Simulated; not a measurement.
Single-point calculation of MoSi₂

- system: MoSi₂ (3 atoms in the cell)
- method: DFT, r2SCAN+rVV10, plane waves, PAW, no spin polarisation

The structure was built on a prototype by a generator. The geometry comes from this level: r2scan-rvv10. Figures and captions count atoms from 1; the log counts them from 0 in places.

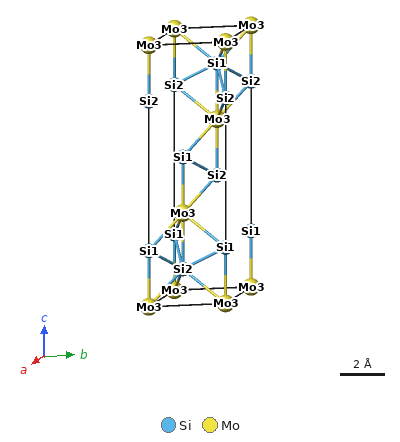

Figure 1. The structure as given in the input (ball-and-stick view of the cell 3 times as large as that of the calculation, set on its symmetry axes, seen slightly off an axis; atoms are numbered from 1 in the order of the input). An atom can appear more than once, as a periodic image.

## The input
```yaml
crystal:
  lattice:
    - [1.7968513399, 1.0374126033, 4.1163638641]
    - [-1.7968513399, 1.0374126033, 4.1163638641]
    - [0.0, -2.0748252111, 4.1163638629]
  atoms:
    - { symbol: Si, position: [0.2140777212, 0.2140777212, 0.2140777212] }
    - { symbol: Si, position: [0.7859222788, 0.7859222788, 0.7859222788] }
    - { symbol: Mo, position: [0.0, 0.0, 0.0] }
kpoints:
  mp_grid: { grid: [10, 10, 10] }
  band_path:
    path:
      - [0.0, 0.0, 0.0]
      - [0.5, 0.5, 0.5]
      - [0.7909900756, 0.2090099244, 0.5]
      - [0.5, -0.2090099244, 0.2090099244]
      - [0.5, 0.0, 0.0]
      - [0.3545049622, -0.3545049622, 0.0]
      - [0.6454950378, 0.0, 0.3545049622]
      - [0.5, 0.0, 0.5]
    npoints: 1
hamiltonian:
  xc: r2scan
  dispersion: rvv10
scf:
  occupations: { method: fermi_dirac, width: 0.03 }
  n_extra_bands: 4
output:
  forces: true
  stress: true
  eigenvalues: true
```

Machine: 2 threads of Arm Neoverse V1, 24 GiB of memory available, shared host.

Launch command:
```bash
dft run input.yaml --threads 2 --pin off --max-ram 2211MiB --backend cpu --events-out ev --progress --plain --runs-dir out
```

## The program's output
```
scf.n_extra_bands = 4 over 11 filled bands (N_el = 22.0): the run solves 15 bands
Engine: dft, aarch64-unknown-linux-gnu
Pseudopotentials: kind: paw
Pseudopotential: Si, paw, valence charge 4, recommended cutoff 500 eV (meta_gga), Si.paw
Pseudopotential: Mo, paw, valence charge 14, recommended cutoff 500 eV (meta_gga), Mo.paw
Functional definition: r2SCAN+rVV10
  parameter k0 = 0.174
  parameter k1 = 0.065
  parameter a1 = 4.9479
  exchange = r2scan_x(k0 = k0, k1 = k1, a1 = a1)
  correlation = r2scan_c + rvv10(11.95, 0.0093)
Crystal: 3 atoms, lattice volume = 46.039 Å³
Basis set: ecut = 500 eV, 1203 PW (Γ), exchange–correlation on 160×160×160 points (64 copies of the dense FFT grid, shifted against one another)
Bands: 15, of which v1, the nominal top of the filled ones, is band 11 counted from 1 (10 counted from 0)
Symmetry: 12 space group operations
Space group: R-3m (ITA 166), of the structure as read, at distance tolerance 3.6e-5 Å
k-points: 116 of 1000
Non-local potential: Si, projectors of the file, l = 0: 2, l = 1: 2, l = 2: 2
Non-local potential: Mo, projectors of the file, l = 0: 3, l = 1: 2, l = 2: 2, l = 3: 1
PAW form: soft (Blöchl's): semilocal exchange-correlation on the pseudo side does not see the compensation charge
rVV10 density: all electrons in the spheres
PAW frozen core: Si, regenerated for the run's functional (the file was generated under x = pbe(κ = 0.804, μ = 0.2195149727645171), c = pbe(β = 0.06672455060314922))
PAW frozen core: Mo, regenerated for the run's functional (the file was generated under x = pbe(κ = 0.804, μ = 0.2195149727645171), c = pbe(β = 0.06672455060314922))
PAW one-centre angular grid: Si, 302 points (default); XC on 160 Gauss nodes
PAW one-centre angular grid: Mo, 590 points (default); XC on 160 Gauss nodes
Initial density: superposition of atomic densities (neutral atoms: chi_scale 0, normalization atom), corrected by the library's trained network
Initial wavefunctions: pseudopotential atomic-orbital guess
Functional: x = r2scan, c = r2scan + rvv10(b = 11.95, C = 0.0093); τ floored in thin density (d = 2e-4 eV/Å³)
SCF iter   1: F=—  HF=-6243.399821 eV  |F-HF|=—  |Δ(HF+E_count)|=         —  Δρ=8.26e-3  dr2=1.95e-2  dr2_τ=2.94e-2  ethr=1.77e-3  ⟨swp⟩=6.1  Hψ=10478  notcnv=0
preconditioner: auto → Kerker (q_TF=auto, 2.412 Å⁻¹)  [metal: Δε(μ)=0.027 eV  Ē_g=7.518 eV  σ=0.030 eV  W_gap=0.22  n_scr=14 (ndim 8)  ℏωp=20.5 eV  f_vac=0.000  D(μ)=1.32/eV (n_scr^D=14)]
SCF iter   2: F=—  HF=-6243.435357 eV  |F-HF|=—  |Δ(HF+E_count)|=   3.55e-2  Δρ=4.80e-3  dr2=7.12e-3  dr2_τ=2.26e-4  ethr=8.87e-5  ⟨swp⟩=2.0  Hψ=3944  notcnv=0
SCF iter   3: F=—  HF=-6243.435924 eV  |F-HF|=—  |Δ(HF+E_count)|=   5.68e-4  Δρ=1.33e-3  dr2=6.83e-4  dr2_τ=1.48e-4  ethr=3.24e-5  ⟨swp⟩=2.5  Hψ=3065  notcnv=0
SCF iter   4: F=—  HF=-6243.435974 eV  |F-HF|=—  |Δ(HF+E_count)|=   4.93e-5  Δρ=2.74e-4  dr2=3.38e-5  dr2_τ=3.78e-6  ethr=3.11e-6  ⟨swp⟩=2.8  Hψ=2979  notcnv=0
SCF iter   5: F=—  HF=-6243.435979 eV  |F-HF|=—  |Δ(HF+E_count)|=   4.98e-6  Δρ=7.21e-5  dr2=3.48e-6  dr2_τ=9.04e-8  ethr=1.54e-7  ⟨swp⟩=2.8  Hψ=2843  notcnv=0
SCF iter   6: F=—  HF=-6243.435979 eV  |F-HF|=—  |Δ(HF+E_count)|=   8.18e-7  Δρ=1.93e-5  dr2=2.67e-7  dr2_τ=2.55e-9  ethr=1.58e-8  ⟨swp⟩=2.5  Hψ=2604  notcnv=0
SCF iter   7: F=-6243.435979 eV  HF=-6243.435979 eV  |F-HF|=9.50e-10  |Δ(HF+E_count)|=   3.25e-8  Δρ=3.43e-6  dr2=7.10e-9  dr2_τ=6.17e-10  ethr=4.55e-10  ⟨swp⟩=5.8  Hψ=7291  notcnv=0
SCF 1 converged in 7 iterations: F = -6243.435979 eV  dr2 = 7.10e-9
  greatest PAW one-centre occupation: 0.996 electrons in one spin orbital (limit 2), on the Mo atom at site 2 (counted from 0), in its partial waves of l = 0
```

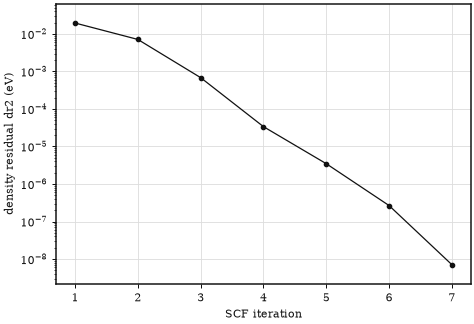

Figure 2. Convergence of the self-consistent field: density residual dr2 against the SCF iteration. The residual falls at every step.

```
NSCF: frozen V_eff on 8 k-points
SCF converged after 7 iterations
Free energy (F): -6243.435979 eV
Harris-Foulkes:  -6243.435979 eV  (|F-HF|=9.50e-10)
Internal energy: -6243.431787 eV  (E = F + TS)
E sigma→0 (E₀):  -6243.433883 eV
Entropy (-TS):   -0.004193 eV (-1.398 meV/atom)
Fermi energy:    13.756083 eV
--- Per-component energies (eV) ---
  E_band       = -114.781920
  E_kinetic    = 527.610837
  E_local      = -1278.751427  (includes V_loc(G=0)·N_el)
  E_nonlocal   = 192.475400
  E_hartree    = 466.085518
  E_xc         = -281.543669
  E_vxc        = -359.439954  (∫ρ·V_xc dr)
  E_paw        = -4256.678350  (= ΣΔE_a)
  E_vpaw       = -150.097404  (= ΣTr[D̂ρ^β])
  E_aug_tail   = 0.000008  (compensation charges beyond the density's cutoff)
  E_vtau       = 21.252183  (kinetic-family band-sum trace: ∫τ·v_τ [+ j·A + Jᵃ·Aᵃ] dr)
  E_ewald      = -1612.256034
  E_core_change = -0.374070  (= ΣΔE_core)
  E_smearing   = -0.004193  (= −TS)
  E_closure    = 0.000000  (closes the sum)
  Σ components = -6243.435979   (vs F -6243.435979, Δ=0.00e0)
--- Forces (eV/Å), atoms counted from 1 ---
  atom   1  Si    -0.00000000    -0.00000000     0.01295802
  atom   2  Si     0.00000000     0.00000000    -0.01295802
  atom   3  Mo     0.00000000     0.00000000     0.00000000
  max |Σ_I F_I| component: 3.70e-17 eV/Å
--- Stress (GPa, compression-positive) ---
        0.033691       0.000000       0.000000
        0.000000       0.033691       0.000000
        0.000000       0.000000      -0.074918
  P = ⅓ Tr σ = -0.0025 GPa (-0.025 kbar)
--- Band table (eV; the first three rows and the last of 116) ---
  k-point 0: bands = ["-49.3178", "-22.7866", "-22.6833", "-22.6833", "-0.0132", "8.0981", "9.6732", "9.7486", "9.7486", "12.4074", "12.4074", "16.7278", "16.9151", "16.9151", "17.5513"]
  k-point 1: bands = ["-49.3170", "-22.7854", "-22.6949", "-22.6861", "0.1531", "8.1414", "8.7939", "9.7057", "10.4995", "12.2253", "12.3753", "15.9526", "16.5897", "16.9877", "17.5364"]
  k-point 2: bands = ["-49.3149", "-22.7822", "-22.7251", "-22.6933", "0.6361", "7.5537", "8.6917", "9.5363", "10.6880", "11.7962", "12.5039", "15.1722", "16.0667", "17.0250", "17.4192"]
  k-point 115: bands = ["-49.3173", "-22.8067", "-22.6841", "-22.6841", "1.3159", "4.7691", "10.8898", "10.9287", "10.9287", "12.4693", "12.4693", "12.9819", "12.9819", "16.1060", "19.2623"]
```

## Key numbers

```csv
quantity,value
outcome,converged
space group (tolerance 0.01 Å),R-3m (166)
electrons treated,22
free energy,−6243.4360 eV
Fermi energy,13.756 eV
band gap,none (metallic)
pressure,0.00 GPa
largest force (length of the vector),0.013 eV/Å
wall time,11 s (CPU time 22 s)
peak memory,0.69 GiB
```
